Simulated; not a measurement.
**C2H5N: composite energy at a relaxed geometry in Python**

Wanted for C2H5N: a composite energy at a relaxed geometry. SMILES: C1CN1.

All numbers are computed with an electronic-structure code through its Python package. The levels of theory stand in the script.

### 1 The structure

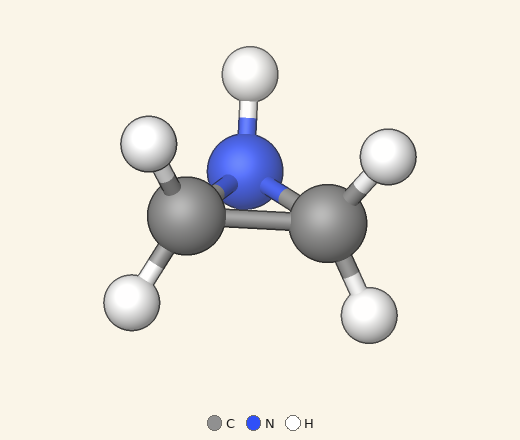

The starting structure, viewed from a chosen angle; carbon grey, nitrogen blue, hydrogen white.

The script holds or builds the structure itself.

### 2 The code

File c2h5n_composite.py:

```python
"""A composite energy for C2H5N: DFT geometry, MP2 basis limit, coupled-cluster correction."""

import itertools

import dft as az
from ase.data import atomic_numbers, covalent_radii
import numpy as np


def main() -> None:
    geometry_ang = [
        ("C", (0.7938, -0.0677, 0.0252)),
        ("C", (-0.66, -0.447, -0.0048)),
        ("N", (-0.2018, 0.8185, -0.567)),
        ("H", (1.2319, 0.2479, 0.9633)),
        ("H", (1.4648, -0.5582, -0.6689)),
        ("H", (-0.9787, -1.1956, -0.7193)),
        ("H", (-1.2322, -0.3949, 0.9124)),
        ("H", (-0.4178, 1.5969, 0.0589)),
    ]
    mol = az.Crystal.molecule()
    for symbol, xyz in geometry_ang:
        mol = mol.atom(symbol, xyz)

    model = (
        mol.calculation()
        .basis(gaussian="def2-SVP")
        .functional("r2scan")
    )
    symbols = [site.symbol for site in mol.cartesian_sites]
    start = np.array([site.position_ang for site in mol.cartesian_sites], dtype=float)
    report = model.relax(force_tolerance=0.01).run(threads=1, pin="off").report
    end = np.array(report["positions_ang"])
    # pairs closer than 1.2 times the sum of covalent radii, before or after
    radius = [covalent_radii[atomic_numbers[s]] for s in symbols]
    span = lambda where, i, j: np.linalg.norm(where[i] - where[j])
    bonded = [(i, j) for i, j in itertools.combinations(range(len(symbols)), 2) if min(span(start, i, j), span(end, i, j)) < 1.2 * (radius[i] + radius[j])]
    print("pair        before    after (A)")
    for i, j in bonded:
        print(f"{symbols[i]}{i}-{symbols[j]}{j}".ljust(10), f"{span(start, i, j):8.4f} {span(end, i, j):8.4f}")
    for first, second in list(itertools.combinations(bonded, 2)):
        shared = set(first) & set(second)
        if shared and symbols[(j := shared.pop())] != "H":
            i, k = sorted((set(first) | set(second)) - {j})
            u, v = end[i] - end[j], end[k] - end[j]
            angle = np.degrees(np.arccos(np.clip(u @ v / np.linalg.norm(u) / np.linalg.norm(v), -1, 1)))
            print(f"final angle {symbols[i]}{i}-{symbols[j]}{j}-{symbols[k]}{k}: {angle:.2f} deg")

    minimum = az.Crystal.molecule()
    for symbol, place in zip(symbols, end):
        minimum = minimum.atom(symbol, place.tolist())
    at_minimum = minimum.calculation()
    # MP2 extrapolated to the basis limit, plus the small-basis difference CCSD(T) - MP2
    level = lambda method, basis: at_minimum.basis(gaussian=basis).correlation(method).run(threads=1, pin="off").report
    small, large, cluster = level("mp2", "cc-pVDZ"), level("mp2", "cc-pVTZ"), level("ccsd_t", "cc-pVDZ")
    corr = lambda each: (each["free_energy_ev"] - each["reference_energy_ev"]) / 27.211386246
    mp2_limit = (27 * corr(large) - 8 * corr(small)) / 19
    pieces = {"HF / cc-pVTZ": large["reference_energy_ev"] / 27.211386246, "MP2 correlation, DZ-TZ limit": mp2_limit, "CCSD(T) - MP2 / cc-pVDZ": corr(cluster) - corr(small)}
    for name, value in pieces.items():
        print(f"{name:32s} {value:14.6f} Ha")
    print(f"{'sum':32s} {sum(pieces.values()):14.6f} Ha")
    print("T1 diagnostic", round(cluster["correlation"]["coupled_cluster"]["t1_diagnostic"], 4))


if __name__ == "__main__":
    main()
```

### 3 The input behind the calls

The engine receives this input (first run):

```yaml
crystal:
  periodic: [false, false, false]
  atoms:
    - { symbol: C, position_ang: [0.7938, -0.0677, 0.0252] }
    - { symbol: C, position_ang: [-0.66, -0.447, -0.0048] }
    - { symbol: "N", position_ang: [-0.2018, 0.8185, -0.567] }
    - { symbol: H, position_ang: [1.2319, 0.2479, 0.9633] }
    - { symbol: H, position_ang: [1.4648, -0.5582, -0.6689] }
    - { symbol: H, position_ang: [-0.9787, -1.1956, -0.7193] }
    - { symbol: H, position_ang: [-1.2322, -0.3949, 0.9124] }
    - { symbol: H, position_ang: [-0.4178, 1.5969, 0.0589] }
basis:
  gaussian:
    orbitals: def2-SVP
hamiltonian:
  xc: r2scan
relax:
  f_tol: 0.01
```

### 4 The run

On the command line:

```sh
> python c2h5n_composite.py
```

Log:

```text
pair        before    after (A)
C0-C1        1.5028   1.4816
C0-N2        1.4585   1.4625
C0-H3        1.0824   1.0974
C0-H4        1.0829   1.0963
C1-N2        1.4586   1.4625
C1-H5        1.0828   1.0963
C1-H6        1.0823   1.0974
N2-H7        1.0219   1.0212
final angle C1-C0-N2: 59.57 deg
final angle C1-C0-H3: 117.81 deg
final angle C1-C0-H4: 120.04 deg
final angle C0-C1-N2: 59.57 deg
final angle C0-C1-H5: 120.04 deg
final angle C0-C1-H6: 117.81 deg
final angle N2-C0-H3: 119.20 deg
final angle N2-C0-H4: 115.18 deg
final angle C0-N2-C1: 60.87 deg
final angle C0-N2-H7: 109.70 deg
final angle H3-C0-H4: 114.32 deg
final angle N2-C1-H5: 115.18 deg
final angle N2-C1-H6: 119.20 deg
final angle C1-N2-H7: 109.70 deg
final angle H5-C1-H6: 114.32 deg
HF / cc-pVTZ                        -133.088648 Ha
MP2 correlation, DZ-TZ limit          -0.595443 Ha
CCSD(T) - MP2 / cc-pVDZ               -0.047799 Ha
sum                                 -133.731891 Ha
T1 diagnostic 0.008
```

Wall time 25 s (1 thread of Arm Neoverse V1, shared host); peak memory 0.32 GiB.

### 5 How the relaxation of run 0 went

Step by step:

| step | E - E(step 1) (eV) | largest force component (eV/Å) |
| --- | --- | --- |
| 1 | 0.0000 | 1.1123 |
| 2 | -0.0386 | 0.4106 |
| 3 | -0.0417 | 0.0836 |
| 4 | -0.0420 | 0.0270 |
| 5 | -0.0422 | 0.0081 |

Step 1 is the start.

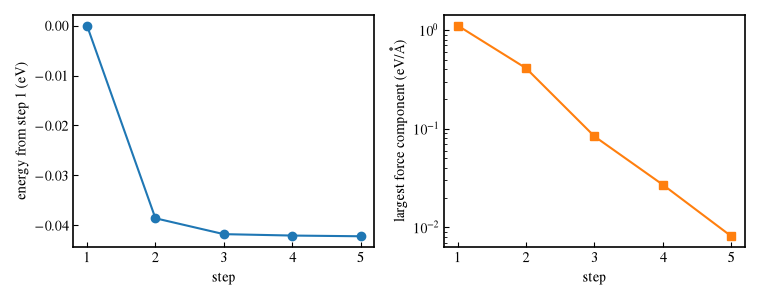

Energy and largest force along the relaxation.

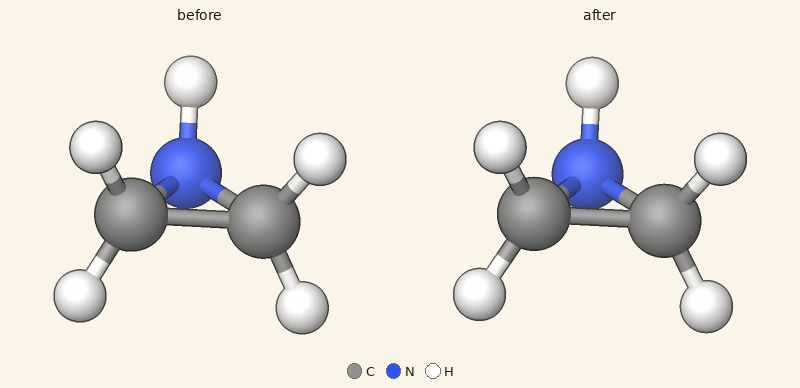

The structure before (left) and after (right) the relaxation, drawn at the same scale.

Before: Bond lengths: C1–C2 1.503 Å, C1–N3 1.459 Å, C2–N3 1.459 Å, C1–H4 1.082 Å, C1–H5 1.083 Å, C2–H6 1.083 Å, C2–H7 1.082 Å, N3–H8 1.022 Å. Angles (14 of 15 angles, heavy atoms first): C1–C2–N3 59.0°, C2–C1–N3 59.0°, C1–N3–C2 62.0°, C1–C2–H6 118.2°, C1–C2–H7 118.8°, N3–C2–H6 116.0°, N3–C2–H7 116.8°, C2–C1–H4 118.8°, C2–C1–H5 118.2°, N3–C1–H4 116.8°, N3–C1–H5 116.0°, C1–N3–H8 111.0°, C2–N3–H8 111.0°, H6–C2–H7 115.9°.

After: Bond lengths: C1–C2 1.482 Å, C1–N3 1.462 Å, C2–N3 1.462 Å, C1–H4 1.097 Å, C1–H5 1.096 Å, C2–H6 1.096 Å, C2–H7 1.097 Å, N3–H8 1.021 Å. Angles (14 of 15 angles, heavy atoms first): C1–C2–N3 59.6°, C2–C1–N3 59.6°, C1–N3–C2 60.9°, C1–C2–H6 120.0°, C1–C2–H7 117.8°, N3–C2–H6 115.2°, N3–C2–H7 119.2°, C2–C1–H4 117.8°, C2–C1–H5 120.0°, N3–C1–H4 119.2°, N3–C1–H5 115.2°, C1–N3–H8 109.7°, C2–N3–H8 109.7°, H6–C2–H7 114.3°.

Run 0 is this relaxation; the runs after it count from 1.

### 6 The engine's runs

From the records of these 3 runs:

```
run    basis  method  energy (eV)  iterations in all  CPU time (s)
  1  cc-pVDZ     mp2   -3632.7024                 11          0.44
  2  cc-pVTZ     mp2   -3636.5509                 11           3.3
  3  cc-pVDZ  ccsd_t   -3634.0031                 17           2.4
```

### 7 Outcome

| quantity | value |
| --- | --- |
| T1 diagnostic | 0.008 |
| composite energy | -133.731891 Ha |
| runs compared | 3 |

**Reading.** In CPU time, run 2 cost about 7.5 times as much as run 1. A T1 diagnostic under about 0.02 supports a single-reference treatment, as here. Run 0: After 4 moves the largest shift is 0.044 Å. The sum leaves out core correlation, relativity, the Hartree-Fock basis error and zero-point energy; a DZ-TZ extrapolation is rough. Inner cores stay frozen, so this is valence correlation. An extrapolation from small basis sets is rough.
